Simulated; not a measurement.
BN: single-point calculation

BN (2 atoms in the cell), computed with DFT PBE, scalar-relativistic, plane waves, PAW, no spin polarisation.

The structure was built on a prototype by a generator; it need not be a known phase. It belongs to a series of runs on one base structure; here: CuPt (L1_1) type (R-3m, No. 166). Figures and captions count atoms from 1; the log counts them from 0 in places.

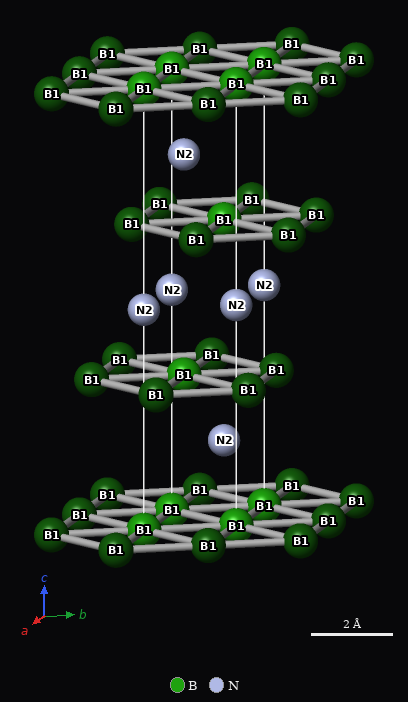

Figure 1. The structure as given in the input (ball-and-stick view of the cell 3 times as large as that of the calculation, set on its symmetry axes, seen slightly off an axis; neighbours outside the cell are drawn fainter; atoms are numbered from 1 in the order of the input).

Input:
```yaml
crystal:
  lattice:
    - [1.1790095309, 0.68070147, 3.7553636911]
    - [-1.1790095309, 0.68070147, 3.7553636911]
    - [0.0, -1.3614029401, 3.7553636911]
  atoms:
    - { symbol: B, position: [0.0, 0.0, 0.0] }
    - { symbol: "N", position: [0.5, 0.5, 0.5] }
basis:
  ecutwfc: 420
kpoints:
  mp_grid: { grid: [12, 12, 12] }
hamiltonian:
  xc: pbe
scf:
  occupations: { method: gaussian, width: 0.1 }
  lower_state_search: "off"
output:
  forces: true
  stress: true
  eigenvalues: true
```

Run as:
```bash
dft run input.yaml --threads 1 --pin off --max-ram 2560MiB --backend cpu --events-out ev --progress --plain --runs-dir out
```

The program's output:
```
basis.fft_grid_basis auto: the FFT boxes are laid along the combinations [[1, 0, -1], [0, 1, -1], [0, 0, 1]] of the cell's own vectors, 2.358, 2.358 and 3.995 Å long. The dense box has 16×16×27 points. Along the cell's own vectors, as sized, it would have 27×27×27, 2.85 times as many. Of the 12 symmetry operations that the crystal satisfies within crystal.symmetry.tolerance (time reversal apart; of a slab, those that keep its plane) the dense box along the cell's own vectors carries 12, and the one as laid loses 8 of those. basis.fft_grid_basis: typed keeps the cell's own vectors: state it where this run's energies or levels are differenced outside the engine with another run's, or held beside a run that keeps those vectors.
Engine: dft, aarch64-unknown-linux-gnu
Pseudopotentials: kind: paw
Pseudopotential: B, paw, valence charge 3, recommended cutoff 420 eV (normal), B.paw
Pseudopotential: N, paw, valence charge 5, recommended cutoff 420 eV (normal), N.paw
Functional definition: PBE
  parameter kappa = 0.804
  parameter beta = 0.06672455060314922
  exchange = pbe_x(kappa = kappa, mu = beta*pi^2/3)
  correlation = pbe_c(beta = beta)
Crystal: 2 atoms, lattice volume = 18.083 Å³
Basis set: ecut = 420 eV, 337 PW (Γ), FFT grids on a1−a3, a2−a3, a3, exchange–correlation on 32×32×54 points (8 copies of the dense FFT grid, shifted against one another)
Bands: 8, of which v1, the nominal top of the filled ones, is band 4 counted from 1 (3 counted from 0)
Symmetry: 12 space group operations
Space group: R-3m (ITA 166), of the structure as read, at distance tolerance 2.6e-5 Å
k-points: 189 of 1728
Non-local potential: B, projectors of the file, l = 0: 2, l = 1: 2, l = 2: 1
Non-local potential: N, projectors of the file, l = 0: 2, l = 1: 2, l = 2: 1
PAW form: soft (Blöchl's): semilocal exchange-correlation on the pseudo side does not see the compensation charge
PAW one-centre angular grid: B, 110 points (default); XC on 64 Gauss nodes
PAW one-centre angular grid: N, 110 points (default); XC on 64 Gauss nodes
Initial density: superposition of atomic densities (neutral atoms: chi_scale 0, normalization atom), corrected by the library's trained network
Initial wavefunctions: pseudopotential atomic-orbital guess
Functional: x = pbe(κ = 0.804, μ = 0.2195149727645171), c = pbe(β = 0.06672455060314922)
SCF iter   1: F=—  HF=-533.485924 eV  |F-HF|=—  |Δ(HF+E_count)|=         —  Δρ=3.81e-3  dr2=2.05e-3  ethr=1.77e-3  ⟨swp⟩=4.1  Hψ=9472  notcnv=0
preconditioner: auto → none  [metal: Δε(μ)=0.008 eV  Ē_g=10.564 eV  σ=0.100 eV  W_gap=0.05  n_scr=2 (ndim 8)  ℏωp=24.7 eV  f_vac=0.000  D(μ)=1.07/eV (n_scr^D=8)  sad-step TF]
SCF iter   2: F=—  HF=-533.485459 eV  |F-HF|=—  |Δ(HF+E_count)|=   4.65e-4  Δρ=2.38e-3  dr2=1.19e-3  ethr=2.56e-5  ⟨swp⟩=1.0  Hψ=3026  notcnv=0
SCF iter   3: F=—  HF=-533.485398 eV  |F-HF|=—  |Δ(HF+E_count)|=   6.09e-5  Δρ=3.26e-4  dr2=3.77e-5  ethr=1.48e-5  ⟨swp⟩=1.0  Hψ=1463  notcnv=0
SCF iter   4: F=—  HF=-533.485380 eV  |F-HF|=—  |Δ(HF+E_count)|=   1.79e-5  Δρ=1.24e-4  dr2=9.89e-7  ethr=4.71e-7  ⟨swp⟩=1.8  Hψ=1772  notcnv=0
SCF iter   5: F=—  HF=-533.485381 eV  |F-HF|=—  |Δ(HF+E_count)|=   5.60e-7  Δρ=2.19e-5  dr2=1.53e-7  ethr=1.24e-8  ⟨swp⟩=2.4  Hψ=2163  notcnv=0
SCF iter   6: F=-533.485381 eV  HF=-533.485381 eV  |F-HF|=7.57e-9  |Δ(HF+E_count)|=   3.61e-8  Δρ=4.71e-6  dr2=9.34e-9  ethr=1.25e-9  ⟨swp⟩=3.7  Hψ=4266  notcnv=0
SCF 1 converged in 6 iterations: F = -533.485381 eV  dr2 = 9.34e-9
  greatest PAW one-centre occupation: 0.868 electrons in one spin orbital (limit 2), on the N atom at site 1 (counted from 0), in its partial waves of l = 0
```

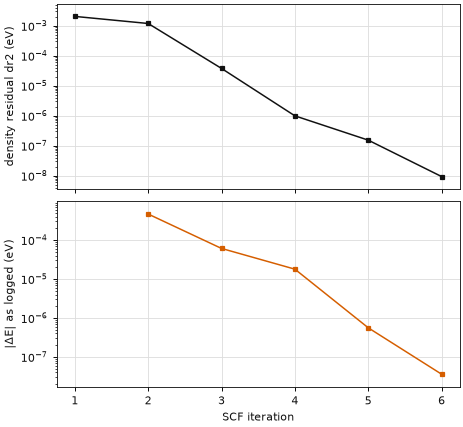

Figure 2. Convergence of the self-consistent field: density residual dr2 and size of the energy change against the SCF iteration. The residual falls at every step.

```
SCF converged after 6 iterations
Free energy (F): -533.485381 eV
Harris-Foulkes:  -533.485381 eV  (|F-HF|=7.57e-9)
Internal energy: -533.479976 eV  (E = F + TS)
E sigma→0 (E₀):  -533.482678 eV
Entropy (-TS):   -0.005405 eV (-2.702 meV/atom)
Fermi energy:    7.126399 eV
--- Per-component energies (eV) ---
  E_band       = 4.005776
  E_kinetic    = 154.821949
  E_local      = -178.401252  (includes V_loc(G=0)·N_el)
  E_nonlocal   = 60.385775
  E_hartree    = 46.101105
  E_xc         = -85.882140
  E_vxc        = -106.203174  (∫ρ·V_xc dr)
  E_paw        = -203.133514  (= ΣΔE_a)
  E_vpaw       = -18.800528  (= ΣTr[D̂ρ^β])
  E_aug_tail   = 0.000074  (compensation charges beyond the density's cutoff)
  E_ewald      = -327.371973
  E_smearing   = -0.005405  (= −TS)
  E_closure    = 0.000000  (closes the sum)
  Σ components = -533.485381   (vs F -533.485381, Δ=0.00e0)
--- Forces (eV/Å), atoms counted from 1 ---
  atom   1  B     -0.00000000     0.00000000     0.00000000
  atom   2  N      0.00000000     0.00000000     0.00000000
  max |Σ_I F_I| component: 2.10e-30 eV/Å
--- Stress (GPa, compression-positive) ---
      -31.948161       0.000000       0.000000
        0.000000     -31.948161      -0.000000
       -0.000000      -0.000000     -31.102752
  P = ⅓ Tr σ = -31.6664 GPa (-316.664 kbar)
--- Band table (eV; the first three rows and the last of 189) ---
  k-point 0: bands = ["-10.2208", "-0.5156", "0.4712", "9.4776", "9.4776", "13.9576", "16.9938", "16.9938"]
  k-point 1: bands = ["-10.0324", "-0.4989", "0.8196", "8.9495", "9.3538", "13.8315", "16.3428", "16.6745"]
  k-point 2: bands = ["-9.4761", "-0.2936", "1.6878", "7.5400", "9.0316", "13.3176", "14.7957", "15.8981"]
  k-point 188: bands = ["-9.5764", "-4.6182", "7.9605", "9.4911", "9.4974", "9.4974", "16.8018", "16.8018"]
```

Results in brief:

- outcome: converged
- space group (tolerance 0.01 Å): R-3m (166)
- electrons treated: 8
- free energy: −533.4854 eV
- Fermi energy: 7.126 eV
- gap on the k-point mesh: none (metallic)
- pressure: −31.67 GPa
- largest force (length of the vector): under 0.001 eV/Å
- hardware: 1 thread of Arm Neoverse V1, 24 GiB of memory available, shared host
- wall time: 1.7 s
- peak memory: 0.28 GiB

The cell is under a tension of 32 GPa at this level, so it is not at its equilibrium volume.
